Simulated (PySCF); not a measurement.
Run report: PH5O, geometry relaxation

- system: PH5O
- method: PBE0-D3(BJ)/def2-TZVPD geometry optimisation, gas phase (PySCF 2.14.0)

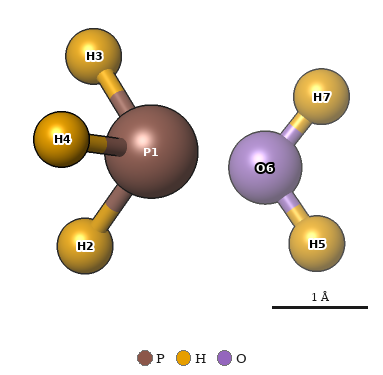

Fig. 1: The starting structure (ball-and-stick view, seen at a tilt; atoms are numbered from 1 in the order of the input).

Input file:
```
{"job": {"xc": "PBE0", "basis": "def2-TZVPD", "d3": "d3bj", "grid": 3, "kind": "geom", "shake": 0.01}, "charge": 0, "multiplicity": 1, "parts": [{"atoms": "0-4", "charge": 1, "multiplicity": 1}, {"atoms": "5-6", "charge": -1, "multiplicity": 1}]}
P      0.210368    -0.133234    -0.235611
H     -0.286616    -0.769071     0.880001
H     -0.059310     1.135820     0.305742
H      1.531920    -0.129086     0.234839
H     -2.677348    -0.736611    -0.787824
O     -2.406289     0.144432    -0.478539
H     -2.489955     0.742191    -1.215094
```

The first line tells a small driver script what to run in PySCF; the rest is the geometry in Å.

Launched with:
```bash
OMP_NUM_THREADS=1 python <driver script> task.json out
```

Log:
```
step   0  E = -419.39541689  max force = 0.017369
step   1  E = -419.40020692  max force = 0.003641
step   2  E = -419.40081379  max force = 0.002532
step   3  E = -419.40122682  max force = 0.001094
step   4  E = -419.40130880  max force = 0.000582
step   5  E = -419.40132705  max force = 0.000338
step   6  E = -419.40133306  max force = 0.000248
optimisation converged
```

Trajectory as extended XYZ (Å, eV, eV/Å), 7 frames, from step=0 to step=6:
```
7
Properties=species:S:1:pos:R:3:forces:R:3 step=0 energy=-11412.33058
P     0.2104   -0.1332   -0.2356    0.3417   0.2689  -0.8931
H    -0.2866   -0.7691    0.8800   -0.2849  -0.5385   0.7005
H    -0.0593    1.1358    0.3057   -0.0187   0.2590  -0.0349
H     1.5319   -0.1291    0.2348    0.5099  -0.0399   0.2456
H    -2.6774   -0.7366   -0.7878    0.1440   0.6592   0.0105
O    -2.4063    0.1444   -0.4785   -0.6004  -0.7119   0.4204
H    -2.4900    0.7422   -1.2151   -0.0916   0.1031  -0.4490
7
Properties=species:S:1:pos:R:3:forces:R:3 step=1 energy=-11412.46093
P     0.3333   -0.1427   -0.2480    0.0900   0.0603   0.0742
H    -0.2104   -0.8139    0.8777    0.0473  -0.0023  -0.0438
H     0.0257    1.1437    0.2718    0.0479  -0.0758  -0.0563
H     1.6569   -0.1365    0.2764    0.0055  -0.0011   0.0338
H    -2.7544   -0.7087   -0.8003   -0.0189  -0.1342  -0.0366
O    -2.5454    0.1602   -0.4543   -0.1872   0.1615  -0.0056
H    -2.5806    0.7389   -1.2214    0.0155  -0.0084   0.0344
7
Properties=species:S:1:pos:R:3:forces:R:3 step=2 energy=-11412.47744
P     0.3840   -0.1464   -0.2470    0.0250  -0.0027   0.0074
H    -0.1771   -0.8193    0.8676    0.0276  -0.0070  -0.0181
H     0.0604    1.1365    0.2617    0.0291  -0.0069  -0.0156
H     1.6951   -0.1358    0.3020    0.0299   0.0054   0.0319
H    -2.7871   -0.7088   -0.8024    0.0115   0.0130  -0.0103
O    -2.5990    0.1671   -0.4551   -0.1302   0.0149   0.0086
H    -2.6120    0.7439   -1.2234    0.0071  -0.0167  -0.0039
7
Properties=species:S:1:pos:R:3:forces:R:3 step=3 energy=-11412.48868
P     0.4527   -0.1537   -0.2457    0.0174  -0.0124  -0.0186
H    -0.1284   -0.8294    0.8558    0.0035  -0.0003   0.0076
H     0.1132    1.1294    0.2496    0.0044   0.0089   0.0086
H     1.7496   -0.1339    0.3358    0.0130   0.0004   0.0059
H    -2.8317   -0.7038   -0.8072    0.0080  -0.0128  -0.0016
O    -2.6775    0.1763   -0.4548   -0.0563   0.0016   0.0151
H    -2.6574    0.7465   -1.2272    0.0100   0.0147  -0.0169
7
Properties=species:S:1:pos:R:3:forces:R:3 step=4 energy=-11412.49091
P     0.4885   -0.1577   -0.2452    0.0065  -0.0014  -0.0059
H    -0.1022   -0.8327    0.8520    0.0015   0.0002   0.0069
H     0.1416    1.1255    0.2464    0.0028   0.0022   0.0055
H     1.7794   -0.1342    0.3502    0.0014  -0.0017  -0.0040
H    -2.8545   -0.7023   -0.8094    0.0096   0.0027  -0.0001
O    -2.7214    0.1810   -0.4560   -0.0299   0.0008  -0.0023
H    -2.6808    0.7490   -1.2297    0.0081  -0.0029  -0.0001
7
Properties=species:S:1:pos:R:3:forces:R:3 step=5 energy=-11412.49141
P     0.5067   -0.1594   -0.2443   -0.0025   0.0004   0.0003
H    -0.0868   -0.8339    0.8520    0.0013   0.0008   0.0042
H     0.1584    1.1238    0.2468    0.0017   0.0015   0.0040
H     1.7958   -0.1355    0.3549    0.0001  -0.0022  -0.0068
H    -2.8661   -0.7014   -0.8111    0.0087  -0.0014  -0.0004
O    -2.7476    0.1837   -0.4572   -0.0174   0.0018  -0.0010
H    -2.6932    0.7498   -1.2314    0.0080  -0.0010  -0.0004
7
Properties=species:S:1:pos:R:3:forces:R:3 step=6 energy=-11412.49157
P     0.5127   -0.1596   -0.2432   -0.0050   0.0009   0.0016
H    -0.0793   -0.8337    0.8543    0.0009   0.0011   0.0035
H     0.1668    1.1238    0.2492    0.0011   0.0012   0.0036
H     1.8029   -0.1373    0.3534   -0.0010  -0.0023  -0.0076
H    -2.8699   -0.7014   -0.8122    0.0088  -0.0005  -0.0007
O    -2.7609    0.1850   -0.4582   -0.0128   0.0013   0.0000
H    -2.6978    0.7499   -1.2325    0.0079  -0.0017  -0.0005
```

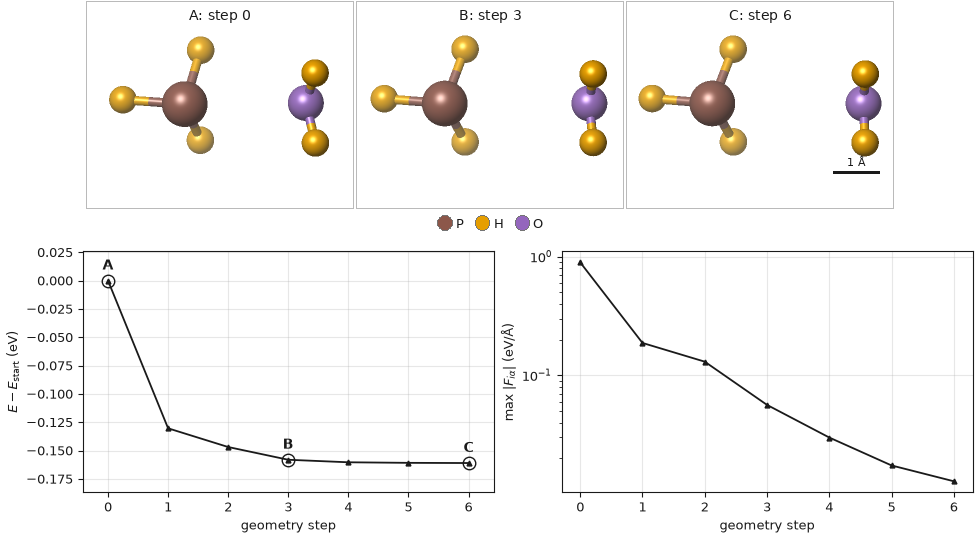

Fig. 2: Frames of the relaxation (ball-and-stick view, seen at a tilt) above the curves, on which the letters mark them (steps are counted from 0).

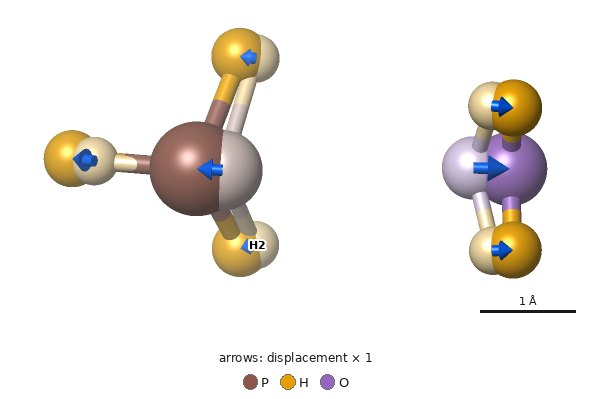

Fig. 3: Start (faint) and end (solid) with the displacements as blue arrows, at true length (ball-and-stick view, seen at a tilt). The two geometries are laid on each other by the best rigid fit. The atom that moves furthest after the best rigid fit is O6 (0.39 Å). Largest moves by element: O 0.39 Å, H 0.29 Å, P 0.27 Å. Distances before and after: P1–H2 1.377 → 1.417 Å, P1–H4 1.403 → 1.422 Å, H5–O6 0.972 → 0.961 Å, P1–H3 1.406 → 1.417 Å. Among the angles that change: H5–O6–H7 107.4° → 104.7°. Over 6 geometry steps the energy falls by 0.161 eV. Largest force component: 0.89 eV/Å at the start, 0.013 eV/Å at the end. (Atoms are counted from 1 in the order of the input.)

Summary:

```csv
quantity,value
outcome,converged
total energy,−419.401333 hartree
dipole moment,1.16 D
point group,Cs
hardware,"1 CPU thread, shared host"
wall time,50 s
peak memory,0.55 GiB
```

Hardware: one thread of Arm Neoverse N1. The machine was shared with other jobs.
